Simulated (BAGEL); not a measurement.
**C2H4BF (SMILES B/C=C\F): RI-MP2/def2-SVPD (density fitting with qzvpp-jkfit)**

Aim: the energy change on altering one bond length of C2H4BF at RI-MP2/def2-SVPD (density fitting with qzvpp-jkfit), from 2 runs. 

The results are computed with BAGEL 1.2.2.

**1. The structure to begin with**

C2H4BF has 8 atoms, charge 0, and is taken as a singlet. SMILES: `B/C=C\F`. The shape comes from GFN2-xTB, which is rough for such elements, and wasn't checked as a minimum.

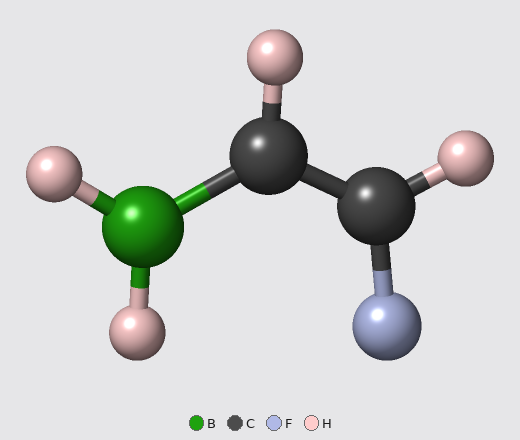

Viewed from a chosen angle; boron green, carbon dark grey, fluorine light blue, hydrogen pink.

**2. A single-point energy at RI-MP2/def2-SVPD (density fitting with qzvpp-jkfit)**

Contents of job.json:

```json
{ "bagel": [

{
  "title": "molecule",
  "basis": "def2-svpd.json",
  "df_basis": "qzvpp-jkfit",
  "angstrom": true,
  "geometry": [
    { "atom": "B", "xyz": [      -0.608820,       1.063590,      -0.508570 ] },
    { "atom": "C", "xyz": [       0.470450,      -0.012920,      -0.263890 ] },
    { "atom": "C", "xyz": [       0.364110,      -1.013640,       0.608980 ] },
    { "atom": "F", "xyz": [      -0.710410,      -1.195560,       1.380350 ] },
    { "atom": "H", "xyz": [      -0.407900,       1.911530,      -1.286820 ] },
    { "atom": "H", "xyz": [      -1.614730,       1.026670,       0.082600 ] },
    { "atom": "H", "xyz": [       1.401910,       0.001880,      -0.814750 ] },
    { "atom": "H", "xyz": [       1.105390,      -1.781540,       0.802090 ] }
  ]
},

{ "title": "hf" },

{ "title": "mp2", "ncore": 4 }

]}
```

The basis set def2-SVPD is read from a file made from the Basis Set Exchange's data (not shown).

On the command line:

```sh
$ BAGEL_NUM_THREADS=1 BAGEL job.json > job.out
```

Log:

```text
* using 1 threads per process

  ===============================================================
  ===============================================================

  *** Geometry ***

  { "atom" : "B", "xyz" : [     -1.150503,      2.009894,     -0.961058 ] },
  { "atom" : "C", "xyz" : [      0.889022,     -0.024415,     -0.498680 ] },
  { "atom" : "C", "xyz" : [      0.688068,     -1.915502,      1.150805 ] },
  { "atom" : "F", "xyz" : [     -1.342480,     -2.259281,      2.608483 ] },
  { "atom" : "H", "xyz" : [     -0.770819,      3.612268,     -2.431737 ] },
  { "atom" : "H", "xyz" : [     -3.051397,      1.940125,      0.156091 ] },
  { "atom" : "H", "xyz" : [      2.649226,      0.003553,     -1.539654 ] },
  { "atom" : "H", "xyz" : [      2.088884,     -3.366623,      1.515730 ] },

  Number of auxiliary basis functions:      374

  Since a DF basis is specified, we compute 2- and 3-index integrals:
    o Being stored without compression. Storage requirement is 0.040 GB

  Number of basis functions:      115
  Number of electrons      :       30

    * METHOD: MOLECULE                             0.17

  *** RHF ***

  === Nuclear Repulsion ===
   100.3185778512

      * DIIS with orbital gradients will be used.

  === RHF iteration (def2-svpd.json) ===
      0       -201.78605204          0.01635715           0.05
      1       -201.93232582          0.01077848           0.05
      2       -201.99304715          0.00168764           0.05
      3       -201.99528249          0.00056155           0.06
      4       -201.99549318          0.00014908           0.05
      5       -201.99551787          0.00005614           0.05
      6       -201.99552152          0.00003214           0.05
      7       -201.99552257          0.00000650           0.05
      8       -201.99552263          0.00000206           0.05
      9       -201.99552264          0.00000094           0.05
     10       -201.99552264          0.00000036           0.05
     11       -201.99552264          0.00000011           0.05
     12       -201.99552264          0.00000004           0.05
     13       -201.99552264          0.00000001           0.05
     14       -201.99552264          0.00000000           0.05
    * SCF iteration converged.

    * Permanent dipole moment:
           (   -0.651330,     0.275145,     0.155764) a.u.

    * METHOD: HF                                   0.94

  *** RHF ***

  === Nuclear Repulsion ===
   100.3185778512

      * DIIS with orbital gradients will be used.

  === RHF iteration (def2-svpd.json) ===
      0       -201.99552264          0.00000000           0.05
    * SCF iteration converged.

    * Permanent dipole moment:
           (   -0.651330,     0.275145,     0.155764) a.u.

  === DF-MP2 calculation ===

    * freezing 4 orbitals
    * 3-index integral transformation done
    * assembly done

      MP2 correlation energy:   -0.5498117256      0.05

      MP2 total energy:       -202.5453343641

    * METHOD: MP2                                  0.17

  ===============================================================
```

Wall time 1.4 s (1 thread of Arm Neoverse V1, shared host); peak memory 0.12 GiB.

**3. The distorted shape**

Contents of mp2.json:

```json
{ "bagel": [

{
  "title": "molecule",
  "basis": "def2-svpd.json",
  "df_basis": "qzvpp-jkfit",
  "angstrom": "true",
  "geometry": [
    { "atom": "B", "xyz": [   -0.523747,    1.864175,   -1.206874 ] },
    { "atom": "C", "xyz": [    0.555523,    0.787665,   -0.962194 ] },
    { "atom": "C", "xyz": [    0.364110,   -1.013640,    0.608980 ] },
    { "atom": "F", "xyz": [   -0.710410,   -1.195560,    1.380350 ] },
    { "atom": "H", "xyz": [   -0.322827,    2.712115,   -1.985124 ] },
    { "atom": "H", "xyz": [   -1.529657,    1.827255,   -0.615704 ] },
    { "atom": "H", "xyz": [    1.486983,    0.802465,   -1.513054 ] },
    { "atom": "H", "xyz": [    1.105390,   -1.781540,    0.802090 ] }
  ]
},
{ "title": "hf" },
{ "title": "mp2", "ncore": 4 }

]}
```

The basis set def2-SVPD is read from a file made from the Basis Set Exchange's data (not shown).

On the command line:

```sh
$ BAGEL_NUM_THREADS=1 BAGEL mp2.json > mp2.out
```

Log:

```text
* using 1 threads per process

  ===============================================================
  ===============================================================

  *** Geometry ***

  { "atom" : "B", "xyz" : [     -0.989738,      3.522780,     -2.280661 ] },
  { "atom" : "C", "xyz" : [      1.049786,      1.488471,     -1.818283 ] },
  { "atom" : "C", "xyz" : [      0.688068,     -1.915502,      1.150805 ] },
  { "atom" : "F", "xyz" : [     -1.342480,     -2.259281,      2.608483 ] },
  { "atom" : "H", "xyz" : [     -0.610055,      5.125155,     -3.751341 ] },
  { "atom" : "H", "xyz" : [     -2.890633,      3.453012,     -1.163512 ] },
  { "atom" : "H", "xyz" : [      2.809991,      1.516439,     -2.859258 ] },
  { "atom" : "H", "xyz" : [      2.088884,     -3.366623,      1.515730 ] },

  Number of auxiliary basis functions:      374

  Since a DF basis is specified, we compute 2- and 3-index integrals:
    o Being stored without compression. Storage requirement is 0.040 GB

  Number of basis functions:      115
  Number of electrons      :       30

    * METHOD: MOLECULE                             0.17

  *** RHF ***

  === Nuclear Repulsion ===
    83.8686711610

      * DIIS with orbital gradients will be used.

  === RHF iteration (def2-svpd.json) ===
      0       -201.35479474          0.02243401           0.06
      1       -201.25635447          0.02832461           0.06
      2       -201.70257434          0.00531784           0.06
      3       -201.72487308          0.00242951           0.06
      4       -201.73421024          0.00113140           0.06
      5       -201.73712659          0.00068411           0.06
      6       -201.73873854          0.00026500           0.06
      7       -201.73890884          0.00008222           0.06
      8       -201.73891517          0.00004141           0.06
      9       -201.73891720          0.00001352           0.06
     10       -201.73891751          0.00000432           0.06
     11       -201.73891755          0.00000183           0.06
     12       -201.73891756          0.00000089           0.06
     13       -201.73891756          0.00000055           0.06
     14       -201.73891756          0.00000034           0.06
     15       -201.73891756          0.00000027           0.06
     16       -201.73891756          0.00000020           0.06
     17       -201.73891756          0.00000012           0.06
     18       -201.73891756          0.00000005           0.06
     19       -201.73891756          0.00000003           0.06
     20       -201.73891756          0.00000002           0.06
     21       -201.73891756          0.00000001           0.06
    * SCF iteration converged.

    * Permanent dipole moment:
           (   -0.808848,     1.429620,    -0.688937) a.u.

    * METHOD: HF                                   1.42

  *** RHF ***

  === Nuclear Repulsion ===
    83.8686711610

      * DIIS with orbital gradients will be used.

  === RHF iteration (def2-svpd.json) ===
      0       -201.73891756          0.00000001           0.05
    * SCF iteration converged.

    * Permanent dipole moment:
           (   -0.808848,     1.429620,    -0.688937) a.u.

  === DF-MP2 calculation ===

    * freezing 4 orbitals
    * 3-index integral transformation done
    * assembly done

      MP2 correlation energy:   -0.5363857286      0.06

      MP2 total energy:       -202.2753032884

    * METHOD: MP2                                  0.18

  ===============================================================
```

Wall time 1.9 s (1 thread of Arm Neoverse V1, shared host); peak memory 0.12 GiB.

**4. Results**

Level: RI-MP2/def2-SVPD (density fitting with qzvpp-jkfit), 4 core orbitals frozen.

| quantity | value |
| --- | --- |
| first shape: total energy | -202.54533 Eh |
| first shape: correlation energy (4 core orbitals frozen) | -549.8 mEh |
| distorted shape: total energy | -202.27530 Eh |
| distorted shape: correlation energy (4 core orbitals frozen) | -536.4 mEh |
| energy change with the C2–C3 bond stretched from 1.332 to 2.398 Å | 7.348 eV |

In words: One bond (distorted shape) is far stretched, which a spin-restricted single reference describes badly; perturbation theory on it can break down and give far too much correlation. With the C2–C3 bond stretched from 1.332 to 2.398 Å the energy rises by 7.35 eV (169 kcal/mol). The first shape isn't relaxed at this level, so the change isn't measured from a minimum. A restricted reference can't describe the breaking bond well at this length.
